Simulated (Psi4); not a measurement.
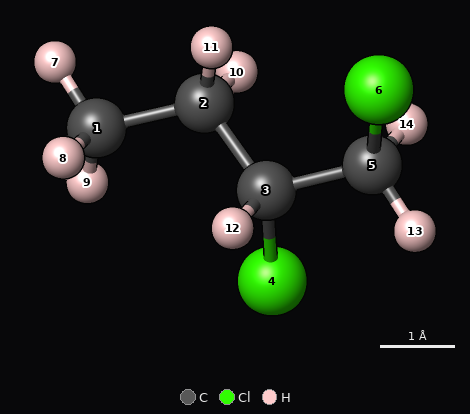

**Figure 1.** The input geometry (ball-and-stick view, seen at a tilt; atoms are numbered from 1 in the order of the input). Bond lengths as drawn: C–C 1.51 to 1.52 Å, C–Cl 1.78 to 1.80 Å and C–H 1.09 Å.

**Single-point calculation, with input and output: C$_{4}$H$_{8}$Cl$_{2}$**

The run: single-point calculation of C$_{4}$H$_{8}$Cl$_{2}$, SMILES CCC(Cl)CCl. Method and program: MP2/6-31G*, RHF (Psi4 1.11).

The geometry comes from this level: PBE0-D4/def2-TZVP.

Input (run.py):
```python
import psi4

psi4.set_memory(2200000000)
psi4.set_num_threads(1)
psi4.core.set_output_file('run.log', False)

mol = psi4.geometry("""
0 1
C     -1.929300     0.107450     0.342320
C     -0.522780     0.571810     0.016290
C      0.485400    -0.551970    -0.082940
Cl     0.100560    -1.621490    -1.478900
C      1.911460    -0.090770    -0.295280
Cl     2.519050     0.775150     1.141160
H     -2.605720     0.959520     0.429820
H     -1.953380    -0.434840     1.291410
H     -2.318500    -0.554400    -0.433290
H     -0.510490     1.133660    -0.923430
H     -0.163860     1.250510     0.796450
H      0.435480    -1.196100     0.797050
H      2.572600    -0.938890    -0.457600
H      1.979500     0.590360    -1.143080
units angstrom
symmetry c1
no_reorient
no_com
""")

options = {'basis': '6-31G*', 'puream': True, 'e_convergence': 1e-09, 'd_convergence': 1e-08, 'scf_type': 'pk', 'num_frozen_docc': 14, 'mp2_type': 'conv'}
psi4.set_options(options)

energy_value = psi4.energy('mp2')
print(f'total energy {energy_value:.8f} hartree = {energy_value * 27.211386:.5f} eV')
for k, v in sorted(psi4.core.scalar_variables().items()):
    print(f'{k:45s} {v:18.10f}')
```

Run on 1 thread of AMD EPYC (Zen 5), 24 GiB of memory available, shared host.

Run as:
```bash
python run.py
```

Log:
```
=> Loading Basis Set <=

    Name: 6-31G*
    Role: ORBITAL
    Keyword: BASIS

         ---------------------------------------------------------
                                   SCF
                              RHF Reference
                        1 Threads,   2098 MiB Core
         ---------------------------------------------------------

  ==> Geometry <==

    Molecular point group: c1
    Full point group: C1

    Geometry (in Angstrom), charge = 0, multiplicity = 1:

       Center              X                  Y                   Z               Mass
    ------------   -----------------  -----------------  -----------------  -----------------
         C           -1.929300000000     0.107450000000     0.342320000000    12.000000000000
         C           -0.522780000000     0.571810000000     0.016290000000    12.000000000000
         C            0.485400000000    -0.551970000000    -0.082940000000    12.000000000000
         CL           0.100560000000    -1.621490000000    -1.478900000000    34.968852682000
         C            1.911460000000    -0.090770000000    -0.295280000000    12.000000000000
         CL           2.519050000000     0.775150000000     1.141160000000    34.968852682000
         H           -2.605720000000     0.959520000000     0.429820000000     1.007825032230
         H           -1.953380000000    -0.434840000000     1.291410000000     1.007825032230
         H           -2.318500000000    -0.554400000000    -0.433290000000     1.007825032230
         H           -0.510490000000     1.133660000000    -0.923430000000     1.007825032230
         H           -0.163860000000     1.250510000000     0.796450000000     1.007825032230
         H            0.435480000000    -1.196100000000     0.797050000000     1.007825032230
         H            2.572600000000    -0.938890000000    -0.457600000000     1.007825032230
         H            1.979500000000     0.590360000000    -1.143080000000     1.007825032230

  Running in c1 symmetry.

  Rotational constants: A =      0.08142  B =      0.04133  C =      0.02861 [cm^-1]
  Rotational constants: A =   2440.82205  B =   1238.93108  C =    857.66917 [MHz]
  Nuclear repulsion =  361.142680908790794

  Charge       = 0
  Multiplicity = 1
  Electrons    = 66
  Nalpha       = 33
  Nbeta        = 33

  ==> Algorithm <==

  SCF Algorithm Type is PK.
  DIIS enabled.
  MOM disabled.
  Fractional occupation disabled.
  Guess Type is SAD.
  Energy threshold   = 1.00e-09
  Density threshold  = 1.00e-08
  Integral threshold = 1.00e-12

  ==> Primary Basis <==

  Basis Set: 6-31G*
    Blend: 6-31G*
    Number of shells: 56
    Number of basis functions: 108
    Number of Cartesian functions: 114
    Spherical Harmonics?: true
    Max angular momentum: 2

  ==> Integral Setup <==

  Using in-core PK algorithm.
   Calculation information:
      Number of atoms:                  14
      Number of AO shells:              56
      Number of primitives:            146
      Number of atomic orbitals:       114
      Number of basis functions:       108

      Integral cutoff                 1.00e-12
      Number of threads:                 1

  Performing in-core PK
  Using 34650882 doubles for integral storage.
  We computed 1084112 shell quartets total.
  Whereas there are 1274406 unique shell quartets.

  ==> DiskJK: Disk-Based J/K Matrices <==

    J tasked:                  Yes
    K tasked:                  Yes
    wK tasked:                  No
    Memory [MiB]:             1573
    Schwarz Cutoff:          1E-12

  Minimum eigenvalue in the overlap matrix is 4.7208123058E-03.
  Reciprocal condition number of the overlap matrix is 8.5555275950E-04.
    Using symmetric orthogonalization.

  ==> Pre-Iterations <==

  SCF Guess: Superposition of Atomic Densities via on-the-fly atomic UHF (no occupation information).

   -------------------------
    Irrep   Nso     Nmo
   -------------------------
     A        108     108
   -------------------------
    Total     108     108
   -------------------------

  ==> Iterations <==

                        Total Energy        Delta E     RMS |[F,P]|

   @RHF iter SAD: -1074.56503588361784   -1.07457e+03   0.00000e+00
   @RHF iter   1: -1075.00607516976766   -4.41039e-01   3.30800e-03 DIIS/ADIIS
   @RHF iter   2: -1075.08650724039830   -8.04321e-02   1.23196e-03 DIIS/ADIIS
   @RHF iter   3: -1075.09613704271374   -9.62980e-03   3.47399e-04 DIIS/ADIIS
   @RHF iter   4: -1075.09728688421092   -1.14984e-03   6.80315e-05 DIIS
   @RHF iter   5: -1075.09732599327845   -3.91091e-05   1.94507e-05 DIIS
   @RHF iter   6: -1075.09732953719640   -3.54392e-06   5.94247e-06 DIIS
   @RHF iter   7: -1075.09732986355675   -3.26360e-07   1.31452e-06 DIIS
   @RHF iter   8: -1075.09732989091845   -2.73617e-08   5.43849e-07 DIIS
   @RHF iter   9: -1075.09732989480017   -3.88172e-09   1.16526e-07 DIIS
   @RHF iter  10: -1075.09732989500799   -2.07820e-10   2.79336e-08 DIIS
   @RHF iter  11: -1075.09732989502049   -1.25056e-11   7.94842e-09 DIIS
  Energy and wave function converged.

  ==> Post-Iterations <==

    Orbital Energies [Eh]
    ---------------------

    Doubly Occupied:

       1A   -104.815886     2A   -104.812112     3A    -11.311850
       4A    -11.305804     5A    -11.240540     6A    -11.221575
       7A    -10.555584     8A    -10.551664     9A     -8.024094
      10A     -8.020844    11A     -8.020745    12A     -8.020096
      13A     -8.016968    14A     -8.016901    15A     -1.189340
      16A     -1.125108    17A     -1.049040    18A     -0.969288
      19A     -0.881911    20A     -0.805477    21A     -0.670530
      22A     -0.642741    23A     -0.633519    24A     -0.592166
      25A     -0.574165    26A     -0.532308    27A     -0.519400
      28A     -0.509094    29A     -0.491062    30A     -0.457614
      31A     -0.443248    32A     -0.440648    33A     -0.434579

    Virtual:

      34A      0.177688    35A      0.196812    36A      0.239666
      37A      0.252429    38A      0.267823    39A      0.293527
      40A      0.304050    41A      0.312257    42A      0.317474
      43A      0.336783    44A      0.373362    45A      0.391620
      46A      0.411101    47A      0.575257    48A      0.591903
      49A      0.601670    50A      0.630905    51A      0.637461
      52A      0.661201    53A      0.673291    54A      0.692241
      55A      0.709142    56A      0.727151    57A      0.744952
      58A      0.774363    59A      0.819230    60A      0.831905
      61A      0.867192    62A      0.912309    63A      0.968492
      64A      1.013824    65A      1.016024    66A      1.044929
      67A      1.090475    68A      1.126401    69A      1.144216
      70A      1.145998    71A      1.156116    72A      1.164432
      73A      1.171178    74A      1.177663    75A      1.182334
      76A      1.207208    77A      1.225329    78A      1.242308
      79A      1.258669    80A      1.267714    81A      1.303580
      82A      1.348938    83A      1.378455    84A      1.441733
      85A      1.481413    86A      1.681351    87A      1.711919
      88A      1.736900    89A      1.795815    90A      1.898021
      91A      1.930475    92A      2.114796    93A      2.157960
      94A      2.203040    95A      2.227742    96A      2.272033
      97A      2.304853    98A      2.373594    99A      2.458016
     100A      2.524112   101A      2.569530   102A      2.606953
     103A      2.701597   104A      2.711818   105A      2.716389
     106A      2.884606   107A      3.018346   108A      3.076093

    Final Occupation by Irrep:
              A
    DOCC [    33 ]
    NA   [    33 ]
    NB   [    33 ]

  @RHF Final Energy: -1075.09732989502049

   => Energetics <=

    Nuclear Repulsion Energy =            361.1426809087907941
    One-Electron Energy =               -2198.6882204457065200
    Two-Electron Energy =                 762.4482096418953461
    Total Energy =                      -1075.0973298950204935

Computation Completed

Properties will be evaluated at   0.000000,   0.000000,   0.000000 [a0]

Properties computed using the SCF density matrix

 Multipole Moments:

 ------------------------------------------------------------------------------------
     Multipole            Electronic (a.u.)      Nuclear  (a.u.)        Total (a.u.)
 ------------------------------------------------------------------------------------

 L = 1.  Multiply by 2.5417464519 to convert [e a0] to [Debye]
 Dipole X            :        -78.9214751           78.6838117           -0.2376634
 Dipole Y            :         25.4263921          -25.2445490            0.1818432
 Dipole Z            :         10.4211511          -10.3971031            0.0240480
 Magnitude           :                                                    0.3002152

 ------------------------------------------------------------------------------------

	total time  =          3 seconds =       0.05 minutes
 MINTS: Wrapper to libmints.

   Calculation information:
      Number of threads:                 1
      Number of atoms:                  14
      Number of AO shells:              56
      Number of SO shells:              56
      Number of primitives:            146
      Number of atomic orbitals:       114
      Number of basis functions:       108

      Number of irreps:                  1
      Integral cutoff                 1.00e-12
      Number of functions per irrep: [ 108 ]

 OEINTS: Overlap, kinetic, potential, dipole, and quadrupole integrals
         stored in file 35.

      Computing two-electron integrals...done
      Computed 14737408 non-zero two-electron integrals.
        Stored in file 33.

  Module OCC Options:
  ----------------------------------------------------------------------------
  ACTIVE                        => (empty)
  BASIS_RELATIVISTIC            => (empty)
  BENCH                         => (empty)
  CACHELEVEL                    => (empty)
  CCL_ENERGY                    => (empty)
  CC_MAXITER                    => (empty)
  CC_TYPE                       => (empty)
  CEPA_OS_SCALE                 => (empty)
  CEPA_SOS_SCALE                => (empty)
  CEPA_SS_SCALE                 => (empty)
  CEPA_TYPE                     => (empty)
  CI_TYPE                       => (empty)
  CUBEPROP_BASIS_FUNCTIONS      => (empty)
  CUBEPROP_FILEPATH             => (empty)
  CUBEPROP_ISOCONTOUR_THRESHOLD => (empty)
  CUBEPROP_ORBITALS             => (empty)
  CUBEPROP_TASKS                => (empty)
  CUBIC_BASIS_TOLERANCE         => (empty)
  CUBIC_BLOCK_MAX_POINTS        => (empty)
  CUBIC_GRID_OVERAGE            => (empty)
  CUBIC_GRID_SPACING            => (empty)
  CUTOFF                        => (empty)
  DDX                           => (empty)
  DEBUG                         => (empty)
  DERTYPE                       => (empty)
  DF_BASIS_CC                   => (empty)
  DIE_IF_NOT_CONVERGED          => (empty)
  DIIS_MAX_VECS                 => (empty)
  DIIS_MIN_VECS                 => (empty)
  DKH_ORDER                     => (empty)
  DOCC                          => (empty)
  DO_DIIS                       => (empty)
  DO_LEVEL_SHIFT                => (empty)
  DO_SCS                        => (empty)
  DO_SOS                        => (empty)
  E3_SCALE                      => (empty)
  EA_POLES                      => (empty)
  EKT_EA                        => (empty)
  EKT_IP                        => (empty)
  EP_EA_POLES                   => (empty)
  EP_IP_POLES                   => (empty)
  EP_MAXITER                    => (empty)
  EXTERNAL_POTENTIAL_SYMMETRY   => (empty)
  E_CONVERGENCE                 => 1e-09           !
  FREEZE_CORE                   => (empty)
  FREEZE_CORE_POLICY            => (empty)
  FROZEN_DOCC                   => (empty)
  FROZEN_UOCC                   => (empty)
  INTEGRAL_PACKAGE              => (empty)
  IP_POLES                      => (empty)
  LEVEL_SHIFT                   => (empty)
  LITERAL_CFOUR                 => (empty)
  LS_THC_BASIS_TOLERANCE        => (empty)
  LS_THC_DF                     => (empty)
  LS_THC_PRUNING_SCHEME         => (empty)
  LS_THC_RADIAL_POINTS          => (empty)
  LS_THC_SPHERICAL_POINTS       => (empty)
  LS_THC_S_EPSILON              => (empty)
  LS_THC_WEIGHTS_TOLERANCE      => (empty)
  MAT_NUM_COLUMN_PRINT          => (empty)
  MAX_MOGRAD_CONVERGENCE        => (empty)
  MAX_RADIAL_MOMENT             => (empty)
  MBIS_D_CONVERGENCE            => (empty)
  MBIS_MAXITER                  => (empty)
  MBIS_PRUNING_SCHEME           => (empty)
  MBIS_RADIAL_POINTS            => (empty)
  MBIS_SPHERICAL_POINTS         => (empty)
  MOGRAD_DAMPING                => (empty)
  MOLDEN_WITH_VIRTUAL           => (empty)
  MO_MAXITER                    => (empty)
  MO_READ                       => (empty)
  MO_STEP_MAX                   => (empty)
  MO_WRITE                      => (empty)
  MP2_OS_SCALE                  => (empty)
  MP2_SOS_SCALE                 => (empty)
  MP2_SOS_SCALE2                => (empty)
  MP2_SS_SCALE                  => (empty)
  MP2_TYPE                      => CONV            !
  MP_TYPE                       => (empty)
  NAT_ORBS                      => (empty)
  NUM_FROZEN_DOCC               => 14              !
  NUM_FROZEN_UOCC               => (empty)
  NUM_GPUS                      => (empty)
  OCC_ORBS_PRINT                => (empty)
  OEPROP                        => (empty)
  OPT_METHOD                    => (empty)
  ORBITAL_OPTIMIZER_PACKAGE     => (empty)
  ORB_OPT                       => FALSE           !
  ORB_RESP_SOLVER               => (empty)
  ORTH_TYPE                     => (empty)
  OS_SCALE                      => (empty)
  PARENT_SYMMETRY               => (empty)
  PCG_BETA_TYPE                 => (empty)
  PCG_CONVERGENCE               => (empty)
  PCG_MAXITER                   => (empty)
  PCM                           => (empty)
  PE                            => (empty)
  PRINT                         => (empty)
  PRINT_NOONS                   => (empty)
  PROPERTIES                    => (empty)
  PROPERTIES_ORIGIN             => (empty)
  PUREAM                        => TRUE            !
  QC_MODULE                     => (empty)
  RAS1                          => (empty)
  RAS2                          => (empty)
  RAS3                          => (empty)
  RAS4                          => (empty)
  RELATIVISTIC                  => (empty)
  RELAXED                       => (empty)
  REMP_A                        => (empty)
  RESTRICTED_DOCC               => (empty)
  RESTRICTED_UOCC               => (empty)
  RMS_MOGRAD_CONVERGENCE        => (empty)
  R_CONVERGENCE                 => (empty)
  SCF_TYPE                      => PK              !
  SCREENING                     => (empty)
  SCS_TYPE                      => (empty)
  SOCC                          => (empty)
  SOS_TYPE                      => (empty)
  SPIN_SCALE_TYPE               => NONE            !
  SS_SCALE                      => (empty)
  SYMMETRIZE                    => (empty)
  TPDM_ABCD_TYPE                => (empty)
  WFN                           => (empty)
  WFN_TYPE                      => OMP2            !
  WRITER_FILE_LABEL             => (empty)
  ZORA_BASIS_TOLERANCE          => (empty)
  ZORA_NR_DEBUG                 => (empty)
  ZORA_PRUNING_SCHEME           => (empty)
  ZORA_RADIAL_POINTS            => (empty)
  ZORA_SPHERICAL_POINTS         => (empty)

 ==============================================================================
 ==============================================================================
 ==============================================================================

                             MP2

 ==============================================================================
 ==============================================================================
 ==============================================================================

	MO spaces per irreps...

	IRREP   FC    OCC   VIR  FV
	==============================
	   A    14    19    75    0
	==============================

	Memory is   2200 MB
	Cost of iabc is    104 MB
	Cost of abcd is    240 MB
	Switching to the incore algorithm for iabc..
	Switching to the incore algorithm for abcd..

	Computing MP2 energy using SCF MOs (Canonical MP2)...
	==============================================================================
	Nuclear Repulsion Energy (a.u.)    :   361.14268090879079
	SCF Energy (a.u.)                  : -1075.09732989502049
	REF Energy (a.u.)                  : -1075.09732989502049
	Alpha-Alpha Contribution (a.u.)    :    -0.09729914586557
	Alpha-Beta Contribution (a.u.)     :    -0.58413993308522
	Beta-Beta Contribution (a.u.)      :    -0.09729914586557
	Scaled_SS Correlation Energy (a.u.):    -0.06486609724371
	Scaled_OS Correlation Energy (a.u.):    -0.70096791970227
	SCS-MP2 Total Energy (a.u.)        : -1075.86316391196647
	SOS-MP2 Total Energy (a.u.)        : -1075.79829781472267
	SCSN-MP2 Total Energy (a.u.)       : -1075.43982288846723
	SCS-MP2-VDW Total Energy (a.u.)    : -1075.94232815523537
	SOS-PI-MP2 Total Energy (a.u.)     : -1075.91512580133985
	MP2 Correlation Energy (a.u.)      :    -0.77873822481636
	MP2 Total Energy (a.u.)            : -1075.87606811983687
	==============================================================================

	total time  =          2 seconds =       0.03 minutes
```

Standard output:
```
total energy -1075.87606812 hartree = -29276.07898 eV
CURRENT CORRELATION ENERGY                         -0.7787382248
CURRENT ENERGY                                  -1075.8760681198
CURRENT REFERENCE ENERGY                        -1075.0973298950
DD SOLVATION ENERGY                                 0.0000000000
HF KINETIC ENERGY                                1075.4959161814
HF POTENTIAL ENERGY                             -2150.5932460765
HF TOTAL ENERGY                                 -1075.0973298950
HF VIRIAL RATIO                                     1.9996293930
MP2 CORRELATION ENERGY                             -0.7787382248
MP2 DOUBLES ENERGY                                 -0.7787382248
MP2 OPPOSITE-SPIN CORRELATION ENERGY               -0.5841399331
MP2 SAME-SPIN CORRELATION ENERGY                   -0.1945982917
MP2 SINGLES ENERGY                                  0.0000000000
MP2 TOTAL ENERGY                                -1075.8760681198
NUCLEAR REPULSION ENERGY                          361.1426809088
ONE-ELECTRON ENERGY                             -2198.6882204457
PCM POLARIZATION ENERGY                             0.0000000000
PE ENERGY                                           0.0000000000
SCF ITERATION ENERGY                            -1075.0973298950
SCF ITERATIONS                                     11.0000000000
SCF TOTAL ENERGY                                -1075.0973298950
SCS(N)-MP2 CORRELATION ENERGY                      -0.3424929934
SCS(N)-MP2 TOTAL ENERGY                         -1075.4398228885
SCS-MP2 CORRELATION ENERGY                         -0.7658340169
SCS-MP2 TOTAL ENERGY                            -1075.8631639120
SCS-MP2-VDW CORRELATION ENERGY                     -0.8449982602
SCS-MP2-VDW TOTAL ENERGY                        -1075.9423281552
SOS-MP2 CORRELATION ENERGY                         -0.7009679197
SOS-MP2 TOTAL ENERGY                            -1075.7982978147
SOS-PI-MP2 CORRELATION ENERGY                      -0.8177959063
SOS-PI-MP2 TOTAL ENERGY                         -1075.9151258013
TWO-ELECTRON ENERGY                               762.4482096419
```

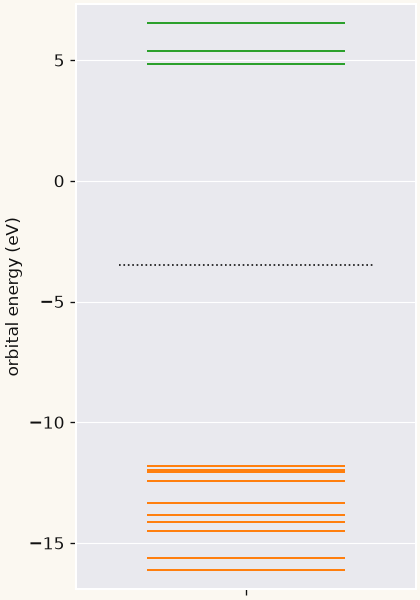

**Figure 2.** Orbital energies near the frontier (SCF reference); the dotted line parts filled from empty levels, and levels within 0.02 eV of each other stand side by side. Highest filled −11.83 eV, lowest empty 4.84 eV, 16.67 eV apart.

Results in brief:

```csv
quantity,value
outcome,converged
total energy,−1075.876068 hartree
SCF energy,−1075.097330 hartree
MP2 energy,−1075.876068 hartree
correlation energy,−0.778738 hartree
basis functions,108
HOMO of the SCF reference,−11.83 eV
LUMO of the SCF reference,4.84 eV
wall time,9.3 s
peak memory,0.76 GiB
```
